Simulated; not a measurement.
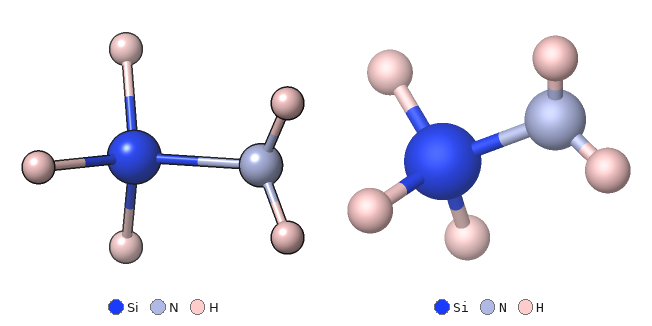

The same structure drawn twice, from different directions.

The computed structure is the end point of a PBE0-D4/def2-TZVP optimisation. No frequency run is at hand to confirm it as a minimum.

What is the molecular formula?

Answer. H₅NSi, 7 atoms: 5 hydrogen, 1 nitrogen and 1 silicon.

How many atoms are distinct by symmetry?

Answer. 5: 1 Si, 1 N, 1 H, 2 H, 2 H.

How many bonds of each kind are drawn?

Answer. 3 Si–H, 2 N–H, 1 N–Si. Sticks follow a distance rule.

Which point group does it belong to?

Answer. Cs.

Cost: the PBE0-D4/def2-TZVP relaxation behind this (7 atoms in its input) needed 4.3 s of wall time on 4 threads of Arm Neoverse V1. The host was shared, and the program was a development build.
